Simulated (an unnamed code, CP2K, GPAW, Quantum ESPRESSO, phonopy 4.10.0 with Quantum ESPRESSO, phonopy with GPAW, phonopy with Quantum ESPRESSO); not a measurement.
# KCdI3 (Pm-3m): modes at Γ in several programs

Wanted: relaxed cell and Γ modes of KCdI3 (Pm-3m), from more than one program.

Method: DFT PBEsol, scalar-relativistic, plane waves, PseudoDojo norm-conserving pseudopotentials (first level), in Quantum ESPRESSO 7.5.

The structure was built from a prototype and need not be the compound's stable phase.

**1. The starting structure**

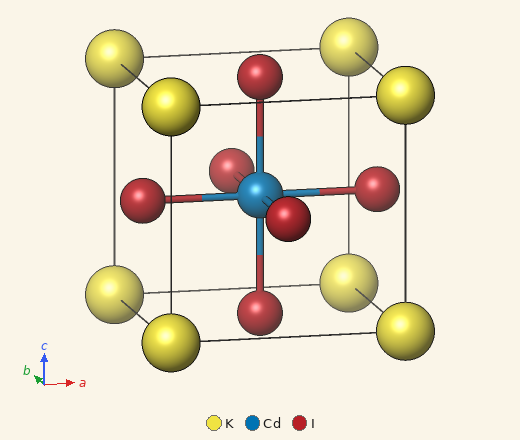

The cell as given, slightly off an axis (potassium yellow, cadmium blue, iodine red). Some periodic images of atoms are drawn too.

**2. A probe with smearing**

A cheap run with smearing and empty bands tells whether the crystal has a gap, which sets the smearing width and the k meshes later on.

This step: DFT PBEsol, scalar-relativistic, plane waves, PAW; PAW set soft_1 (unnamed code).

File input.yaml:

```yaml
crystal:
  lattice:
    - [6.111, 0.0, 0.0]
    - [0.0, 6.111, 0.0]
    - [0.0, 0.0, 6.111]
  atoms:
    - { symbol: K, position: [0.0, 0.0, 0.0] }
    - { symbol: Cd, position: [0.5, 0.5, 0.5] }
    - { symbol: I, position: [0.5, 0.5, 0.0] }
    - { symbol: I, position: [0.5, 0.0, 0.5] }
    - { symbol: I, position: [0.0, 0.5, 0.5] }
kpoints:
  mp_grid: { grid: [4, 4, 4] }
hamiltonian:
  xc: pbesol
  pseudopotentials: { kind: paw, paw: { folder: soft_1 }, xc_functional: pbe }
scf:
  occupations: { method: gaussian, width: 0.1 }
output:
  forces: true
  stress: true
  eigenvalues: true
```

Launch:

```console
$ dft run input.yaml --threads 4 --pin off --max-ram 9216MiB --backend cpu --events-out ev --progress --plain --runs-dir out
```

Numbers of over 12 decimals in the logs are rounded to 6 here.

Log:

```text
Engine: dft, aarch64-unknown-linux-gnu
Pseudopotentials: kind: paw
Pseudopotential: K, paw, valence charge 9, recommended cutoff 420 eV (normal), soft_1/K.paw
Pseudopotential: Cd, paw, valence charge 20, recommended cutoff 420 eV (normal), soft_1/Cd.paw
Pseudopotential: I, paw, valence charge 17, recommended cutoff 420 eV (normal), soft_1/I.paw
Functional definition: PBEsol
  exchange = pbesol_x
  correlation = pbesol_c
Crystal: 5 atoms, lattice volume = 228.211 Å³
Basis set: ecut = 420 eV, 4457 PW (Γ), exchange–correlation on 90×90×90 points (8 copies of the dense FFT grid, shifted against one another)
Bands: 48, of which v1, the nominal top of the filled ones, is band 40 counted from 1 (39 counted from 0)
Symmetry: 48 space group operations
Space group: Pm-3m (ITA 221), of the structure as read, at distance tolerance 6.1e-5 Å
k-points: 10 of 64
Non-local potential: K, projectors of the file, l = 0: 3, l = 1: 2, l = 2: 2
[...]
--- Forces (eV/Å), atoms counted from 1 ---
  atom   1  K      0.00000000     0.00000000     0.00000000
  atom   2  Cd     0.00000000    -0.00000000    -0.00000000
  atom   3  I      0.00000000    -0.00000000    -0.00000000
  atom   4  I      0.00000000    -0.00000000    -0.00000000
  atom   5  I      0.00000000    -0.00000000     0.00000000
  max |Σ_I F_I| component: 3.67e-28 eV/Å
--- Stress (GPa, compression-positive) ---
       -2.066875       0.000000       0.000000
       -0.000000      -2.066875       0.000000
        0.000000       0.000000      -2.066875
  P = ⅓ Tr σ = -2.0669 GPa (-20.669 kbar)
--- Band table (eV; the first three rows and the last of 10) ---
  k-point 0: bands = [... 36 lower, 2.6412, 2.8166, 2.8459, 2.8459, 2.8459, 6.5710, 8.5057, 8.5057, ... 2 higher]
  k-point 1: bands = [... 36 lower, 2.5387, 2.5558, 2.7818, 2.7818, 4.2154, 7.1318, 8.6632, 9.0344, ... 2 higher]
  k-point 2: bands = [... 36 lower, 2.3878, 2.4756, 2.7552, 2.7552, 5.5727, 7.9848, 8.2516, 8.9307, ... 2 higher]
  k-point 9: bands = [... 36 lower, 3.0546, 3.2854, 3.2854, 3.2854, 7.2067, 7.3640, 7.3640, 7.3640, ... 2 higher]
[key lines of the parts left out:]
SCF converged after 9 iterations
Free energy (F): -32001.258260 eV
Fermi energy:    3.376725 eV
```

Run time: 2.2 s. Hardware: 4 threads of Arm Neoverse V1, shared host; peak memory 0.6 GiB.

Numbers from this step:

- pressure: -2.067 GPa
- volume per atom: 45.64 Å³
- gap on the k-mesh: 0 eV

No gap opens on this mesh, so smearing is kept; the start stands at -2.1 GPa.

**3. Relaxing the cell, Quantum ESPRESSO PBEsol**

A level has its own equilibrium cell, which is sought here; levels that aren't relaxed below take the first one's cell. Plane waves with PseudoDojo NC potentials: the basis doesn't move with the atoms and converges with the cutoff.

This step: DFT PBEsol, scalar-relativistic, plane waves, PseudoDojo norm-conserving pseudopotentials (Quantum ESPRESSO 7.5).

File relax.py:

```python
import os
import numpy as np
from ase.io import read, write
from ase.calculators.espresso import Espresso, EspressoProfile
from ase.constraints import FixSymmetry
from ase.optimize import BFGS
from ase.filters import FrechetCellFilter

def calculator(label):
    return Espresso(profile=EspressoProfile(command='mpirun -n 4 pw.x -nk 4', pseudo_dir=os.path.abspath('pseudo')), directory=label,
                    pseudopotentials={'K': 'K.upf', 'Cd': 'Cd.upf', 'I': 'I.upf'}, kpts=(6, 6, 6),
                    input_data=dict(ecutwfc=107.0, ecutrho=428.0, occupations='smearing', smearing='fd', degauss=0.00735, conv_thr=1e-10,
                                    mixing_beta=0.7, electron_maxstep=200, tprnfor=True, tstress=True, disk_io='none'))

atoms = read('POSCAR')
atoms.set_constraint(FixSymmetry(atoms, symprec=1e-3))
atoms.calc = calculator('relax')
opt = BFGS(FrechetCellFilter(atoms), trajectory='relax.traj')
if not opt.run(fmax=0.002, steps=80):
    raise RuntimeError('relaxation not converged')
print('cell', atoms.cell.cellpar().round(4), 'volume per atom', round(atoms.get_volume() / len(atoms), 4))
```

File POSCAR:

```
K  Cd I 
 1.0000000000000000
     6.1109999999999998    0.0000000000000000    0.0000000000000000
     0.0000000000000000    6.1109999999999998    0.0000000000000000
     0.0000000000000000    0.0000000000000000    6.1109999999999998
 K   Cd  I  
   1   1   3
Direct
  0.0000000000000000  0.0000000000000000  0.0000000000000000
  0.5000000000000000  0.5000000000000000  0.5000000000000000
  0.5000000000000000  0.5000000000000000  0.0000000000000000
  0.5000000000000000  0.0000000000000000  0.5000000000000000
  0.0000000000000000  0.5000000000000000  0.5000000000000000
```

Launch:

```console
$ python relax.py
```

Log:

```text
[clock times left out]
Step          Energy          fmax
BFGS:    0    -6645.106423        0.577266
BFGS:    1    -6645.120458        0.558487
BFGS:    2    -6645.296981        0.005400
BFGS:    3    -6645.296996        0.001074
cell [ 5.864  5.864  5.864 90.    90.    90.   ] volume per atom 40.3275
```

Hardware: 4 MPI ranks.

Relaxation path:

```csv
step,energy less that of the first step (eV),volume (Å³)
1,0.0000,228.21
2,-0.0140,227.08
3,-0.1906,201.41
4,-0.1906,201.64
```

```csv
"conventional cell, symmetrised",before,after,change
a (Å),6.111,5.864,-4.0 %
b (Å),6.111,5.864,-4.0 %
c (Å),6.111,5.864,-4.0 %
volume (Å³/atom),45.64,40.33,-11.6 %
```

Final coordinates:

```xyz
5
Lattice="5.8640 0.0000 0.0000 0.0000 5.8640 0.0000 0.0000 0.0000 5.8640" Properties=species:S:1:pos:R:3 pbc="T T T"
K     0.0000    0.0000    0.0000
Cd    2.9320    2.9320    2.9320
I     2.9320    2.9320    0.0000
I     2.9320    0.0000    2.9320
I     0.0000    2.9320    2.9320
```

Numbers from this step:

| Property | Result |
| --- | --- |
| volume per atom | 40.33 Å³ |

The cutoff is raised for this step, since the stress converges more slowly than the forces and a low one would shrink the cell.

**4. Displaced cells, Quantum ESPRESSO PBEsol (own cell)**

At the zone centre all cells move alike, so single atoms of the unit cell are moved, by 0.02 Å along the few directions that symmetry leaves unlike.

File forces.py:

```python
import os
import numpy as np
from ase.io import read, write
from ase.calculators.espresso import Espresso, EspressoProfile
from glob import glob

def calculator(label):
    return Espresso(profile=EspressoProfile(command='mpirun -n 4 pw.x -nk 4', pseudo_dir=os.path.abspath('pseudo')), directory=label,
                    pseudopotentials={'K': 'K.upf', 'Cd': 'Cd.upf', 'I': 'I.upf'}, kpts=(6, 6, 6),
                    input_data=dict(ecutwfc=94.0, ecutrho=376.0, occupations='smearing', smearing='fd', degauss=0.00735, conv_thr=1e-10,
                                    mixing_beta=0.7, electron_maxstep=200, tprnfor=True, tstress=False, disk_io='none'))

forces = []
for name in sorted(glob('POSCAR-*')):
    atoms = read(name, format='vasp')
    atoms.calc = calculator(name.replace('POSCAR', 'disp'))
    forces.append(atoms.get_forces())
    print(name, 'energy', round(atoms.get_potential_energy(), 6), 'eV  largest force', round(float(abs(forces[-1]).max()), 5), 'eV/A', flush=True)
np.save('forces.npy', np.array(forces))
```

File POSCAR:

```
K  Cd I 
 1.0000000000000000
     5.8639540999999964    0.0000000000000000    0.0000000000000000
     0.0000000000000000    5.8639540999999964    0.0000000000000000
     0.0000000000000000    0.0000000000000000    5.8639540999999964
 K   Cd  I  
   1   1   3
Direct
  0.0000000000000000  0.0000000000000000  0.0000000000000000
  0.5000000000000000  0.5000000000000000  0.5000000000000000
  0.5000000000000000  0.5000000000000000  0.0000000000000000
  0.5000000000000000  0.0000000000000000  0.5000000000000000
  0.0000000000000000  0.5000000000000000  0.5000000000000000
```

File displace.py:

```python
import phonopy
from phonopy.interface.calculator import read_crystal_structure, write_supercells_with_displacements

cell, info = read_crystal_structure('POSCAR', interface_mode='vasp')
ph = phonopy.Phonopy(cell, supercell_matrix=[1, 1, 1], primitive_matrix='P')
ph.generate_displacements(distance=0.02)
write_supercells_with_displacements('vasp', ph.supercell, ph.supercells_with_displacements)
ph.save('phonopy_disp.yaml')
print(len(ph.supercells_with_displacements), 'displaced supercells of', len(ph.supercell), 'atoms')
```

Launch:

```console
$ python displace.py
$ python forces.py
```

Log:

```text
POSCAR-001 energy -6645.290507 eV  largest force 0.00294 eV/A
POSCAR-002 energy -6645.290121 eV  largest force 0.05456 eV/A
POSCAR-003 energy -6645.290031 eV  largest force 0.06199 eV/A
```

The largest force components lie between 0.0029 and 0.062 eV/Å; forces this small want a tight SCF.

**5. Force constants by phonopy, Quantum ESPRESSO PBEsol (own cell)**

Forces over shifts give the constants, symmetry fills in the rest, and the drift of the forces is removed so that the acoustic modes vanish at Γ.

File phonons.py:

```python
import numpy as np
import phonopy

ph = phonopy.load('phonopy_disp.yaml', produce_fc=False, is_nac=False)
f = np.load('forces.npy')
ph.forces = f - f.mean(axis=1, keepdims=True)
ph.produce_force_constants()
ph.symmetrize_force_constants()
ph.run_qpoints([[0, 0, 0]])
print('THz', np.round(ph.qpoints.frequencies[0], 3))
ph.set_irreps([0, 0, 0], degeneracy_tolerance=0.05)
ph.show_irreps()
```

Launch:

```console
$ python phonons.py
```

Log:

```text
THz [-1.121 -1.121 -1.121 -0.208 -0.208 -0.208 -0.     0.     0.     0.529
  0.529  0.529  3.571  3.571  3.571]

-------------------------------
  Irreducible representations
-------------------------------
q-point: [0. 0. 0.]
Point group: m-3m
Point group at q-point: m-3m

Original rotation matrices:

     1         2         3         4         5         6
 --------  --------  --------  --------  --------  --------
  1  0  0  -1  0  0   0 -1  0   0  1  0  -1  0  0   1  0  0
  0  1  0   0 -1  0   1  0  0  -1  0  0   0 -1  0   0  1  0
  0  0  1   0  0 -1   0  0  1   0  0 -1   0  0  1   0  0 -1

     7         8         9        10        11        12
 --------  --------  --------  --------  --------  --------
  0  1  0   0 -1  0   1  0  0  -1  0  0   0 -1  0   0  1  0
 -1  0  0   1  0  0   0 -1  0   0  1  0  -1  0  0   1  0  0
  0  0  1   0  0 -1   0  0 -1   0  0  1   0  0 -1   0  0  1

    13        14        15        16        17        18
 --------  --------  --------  --------  --------  --------
 -1  0  0   1  0  0   0  1  0   0 -1  0   0  0  1   0  0 -1
  0  1  0   0 -1  0   1  0  0  -1  0  0   1  0  0  -1  0  0
  0  0 -1   0  0  1   0  0 -1   0  0  1   0  1  0   0 -1  0

    19        20        21        22        23        24
 --------  --------  --------  --------  --------  --------
  0  0  1   0  0 -1   0  0  1   0  0 -1   0  0  1   0  0 -1
  0 -1  0   0  1  0  -1  0  0   1  0  0   0  1  0   0 -1  0
  1  0  0  -1  0  0   0 -1  0   0  1  0  -1  0  0   1  0  0

    25        26        27        28        29        30
 --------  --------  --------  --------  --------  --------
  0  0 -1   0  0  1   0  0 -1   0  0  1   0  0 -1   0  0  1
  1  0  0  -1  0  0   0 -1  0   0  1  0  -1  0  0   1  0  0
  0 -1  0   0  1  0  -1  0  0   1  0  0   0  1  0   0 -1  0

    31        32        33        34        35        36
 --------  --------  --------  --------  --------  --------
  0  0 -1   0  0  1   0  1  0   0 -1  0   1  0  0  -1  0  0
[...]
37        38        39        40        41        42
 --------  --------  --------  --------  --------  --------
[...]
43        44        45        46        47        48
 --------  --------  --------  --------  --------  --------
[...]
Transformation matrix:

 1.000  0.000  0.000
 0.000  1.000  0.000
 0.000  0.000  1.000

Rotation matrices after transformation matrix:

     E         i        C4        S4       C4^2       sgh
 --------  --------  --------  --------  --------  --------
[...]
C4        S4       C4^2       sgh       C2        sgd
 --------  --------  --------  --------  --------  --------
[...]
C4^2       sgh       C2        sgd       C3        S6
 --------  --------  --------  --------  --------  --------
[...]
C2        sgd       C3        S6        C4        S4
 --------  --------  --------  --------  --------  --------
[...]
C3        S6        C2        sgd       C3        S6
 --------  --------  --------  --------  --------  --------
[...]
C4        S4        C3        S6        C4        S4
 --------  --------  --------  --------  --------  --------
[...]
0  1  0   0 -1  0   0  0  1   0  0 -1   0  0  1   0  0 -1
  1  0  0  -1  0  0   1  0  0  -1  0  0   0 -1  0   0  1  0

    C3        S6        C2        sgd       C3        S6
 --------  --------  --------  --------  --------  --------
  0 -1  0   0  1  0  -1  0  0   1  0  0   0 -1  0   0  1  0
  0  0  1   0  0 -1   0  0  1   0  0 -1   0  0 -1   0  0  1
 -1  0  0   1  0  0   0  1  0   0 -1  0   1  0  0  -1  0  0

    C2        sgd       C3        S6        C4        S4
 --------  --------  --------  --------  --------  --------
 -1  0  0   1  0  0   0  1  0   0 -1  0   1  0  0  -1  0  0
  0  0 -1   0  0  1   0  0 -1   0  0  1   0  0 -1   0  0  1
  0 -1  0   0  1  0  -1  0  0   1  0  0   0  1  0   0 -1  0

Character table:

  1 (  -1.121): T1u
    ( 3,   0.0) ( 3, 180.0) ( 1,   0.0) ( 1, 180.0) ( 1, 180.0) ( 1,   0.0)
    ( 1,   0.0) ( 1, 180.0) ( 1, 180.0) ( 1,   0.0) ( 1, 180.0) ( 1,   0.0)
    ( 1, 180.0) ( 1,   0.0) ( 1, 180.0) ( 1,   0.0) ( 0,   0.0) ( 0,   0.0)
    ( 1, 180.0) ( 1,   0.0) ( 0,   0.0) ( 0,   0.0) ( 1,   0.0) ( 1, 180.0)
    ( 0,   0.0) ( 0,   0.0) ( 1, 180.0) ( 1,   0.0) ( 0,   0.0) ( 0,   0.0)
    ( 1,   0.0) ( 1, 180.0) ( 0,   0.0) ( 0,   0.0) ( 1,   0.0) ( 1, 180.0)
    ( 0,   0.0) ( 0,   0.0) ( 1, 180.0) ( 1,   0.0) ( 0,   0.0) ( 0,   0.0)
    ( 1, 180.0) ( 1,   0.0) ( 0,   0.0) ( 0,   0.0) ( 1,   0.0) ( 1, 180.0)

  4 (  -0.208): T2u
    ( 3,   0.0) ( 3, 180.0) ( 1, 180.0) ( 1,   0.0) ( 1, 180.0) ( 1,   0.0)
    ( 1, 180.0) ( 1,   0.0) ( 1, 180.0) ( 1,   0.0) ( 1,   0.0) ( 1, 180.0)
    ( 1, 180.0) ( 1,   0.0) ( 1,   0.0) ( 1, 180.0) ( 0,   0.0) ( 0,   0.0)
    ( 1,   0.0) ( 1, 180.0) ( 0,   0.0) ( 0,   0.0) ( 1, 180.0) ( 1,   0.0)
    ( 0,   0.0) ( 0,   0.0) ( 1,   0.0) ( 1, 180.0) ( 0,   0.0) ( 0,   0.0)
    ( 1, 180.0) ( 1,   0.0) ( 0,   0.0) ( 0,   0.0) ( 1, 180.0) ( 1,   0.0)
    ( 0,   0.0) ( 0,   0.0) ( 1,   0.0) ( 1, 180.0) ( 0,   0.0) ( 0,   0.0)
    ( 1,   0.0) ( 1, 180.0) ( 0,   0.0) ( 0,   0.0) ( 1, 180.0) ( 1,   0.0)

  7 (  -0.000): T1u
[...]
10 (   0.529): T1u
[...]
13 (   3.571): T1u
    ( 3,   0.0) ( 3, 180.0) ( 1,   0.0) ( 1, 180.0) ( 1, 180.0) ( 1,   0.0)
    ( 1,   0.0) ( 1, 180.0) ( 1, 180.0) ( 1,   0.0) ( 1, 180.0) ( 1,   0.0)
    ( 1, 180.0) ( 1,   0.0) ( 1, 180.0) ( 1,   0.0) ( 0,   0.0) ( 0,   0.0)
    ( 1, 180.0) ( 1,   0.0) ( 0,   0.0) ( 0,   0.0) ( 1,   0.0) ( 1, 180.0)
    ( 0,   0.0) ( 0,   0.0) ( 1, 180.0) ( 1,   0.0) ( 0,   0.0) ( 0,   0.0)
    ( 1,   0.0) ( 1, 180.0) ( 0,   0.0) ( 0,   0.0) ( 1,   0.0) ( 1, 180.0)
    ( 0,   0.0) ( 0,   0.0) ( 1, 180.0) ( 1,   0.0) ( 0,   0.0) ( 0,   0.0)
    ( 1, 180.0) ( 1,   0.0) ( 0,   0.0) ( 0,   0.0) ( 1,   0.0) ( 1, 180.0)
```

Numbers from this step:

```yaml
highest_optical_zone_centre_mode_no_lo_to_term: 119.1 cm⁻¹
lowest_optical_zone_centre_mode: -37.38 cm⁻¹
```

No LO-TO term; unit eigenvectors of the mass-weighted matrix. The modes at Γ (shares of kinetic energy by element, %) (negative means imaginary):

```csv
mode,frequency (cm⁻¹),symmetry,K %,Cd %,I %
1,-37.4,T1u,77,3,21
2,-37.4,T1u,77,3,21
3,-37.4,T1u,77,3,21
4,-7.0,T2u,0,0,100
5,-7.0,T2u,0,0,100
6,-7.0,T2u,0,0,100
7,0.0,T1u,7,21,72
8,0.0,T1u,7,21,72
9,0.0,T1u,7,21,72
10,17.6,T1u,16,47,38
11,17.6,T1u,16,47,38
12,17.6,T1u,16,47,38
13,119.1,T1u,0,30,70
14,119.1,T1u,0,30,70
15,119.1,T1u,0,30,70
```

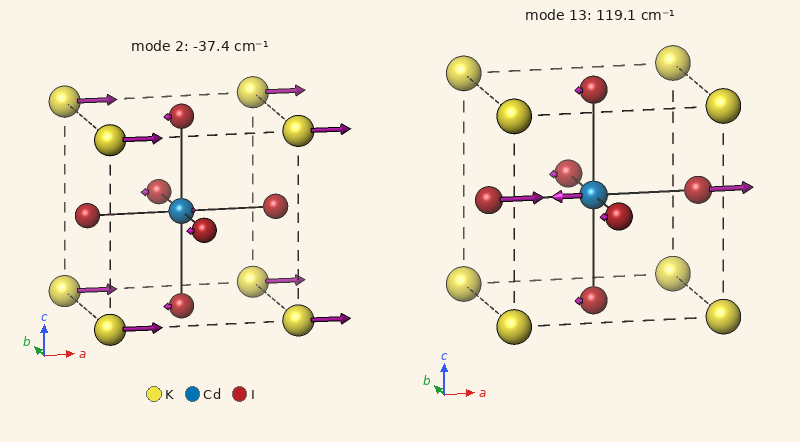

Displacement patterns of modes 2 and 13 at Γ; arrows are exaggerated. Some periodic images of atoms are drawn too.

The lowest optical mode at Γ is imaginary, 37i cm⁻¹.

**6. Displaced cells, GPAW LDA**

Plane waves don't move with the atoms and converge with the cutoff; the PAW setups add fixed atomic parts.

This step: DFT LDA, scalar-relativistic, plane waves, GPAW PAW setups (GPAW 26.7.0).

File forces.py:

```python
import os
import numpy as np
from ase.io import read, write
from gpaw import GPAW, PW, FermiDirac
from glob import glob
from ase.parallel import parprint, world

def calculator(label):
    return GPAW(mode=PW(600), xc='LDA', kpts={'size': (6, 6, 6), 'gamma': True}, occupations=FermiDirac(0.1),
                convergence={'forces': 1e-4, 'density': 1e-7}, maxiter=200, txt=label + '.txt')

forces = []
for name in sorted(glob('POSCAR-*')):
    atoms = read(name, format='vasp')
    atoms.calc = calculator(name.replace('POSCAR', 'disp'))
    forces.append(atoms.get_forces())
    parprint(name, 'energy', round(atoms.get_potential_energy(), 6), 'eV  largest force', round(float(abs(forces[-1]).max()), 5), 'eV/A', flush=True)
if world.rank == 0:
    np.save('forces.npy', np.array(forces))
```

POSCAR is that of step 4.

displace.py is that of step 4.

Launch:

```console
$ python displace.py
$ mpirun -n 4 gpaw python forces.py
```

Log:

```text
POSCAR-001 energy -13.077178 eV  largest force 0.00529 eV/A
POSCAR-002 energy -13.076812 eV  largest force 0.04941 eV/A
POSCAR-003 energy -13.076726 eV  largest force 0.0576 eV/A
```

Numbers from this step:

```
net force left over, by displaced cell : 1.00e-5, 0, 1.00e-5 eV/Å
```

The largest force components lie between 0.0053 and 0.058 eV/Å.

[end of part 1 of 2]

[Host names and launcher messages were left out of these logs when they were recorded.]

[Logs are printed without paths, hosts, clocks, repeated set-up lines and the standing remarks that a program may print on its own settings, such as how far it seeks lower states.]

[Hosts, paths, dates, database ids (printed as entryN), source tags and the programs' standing remarks are cut or masked in the printed files.]
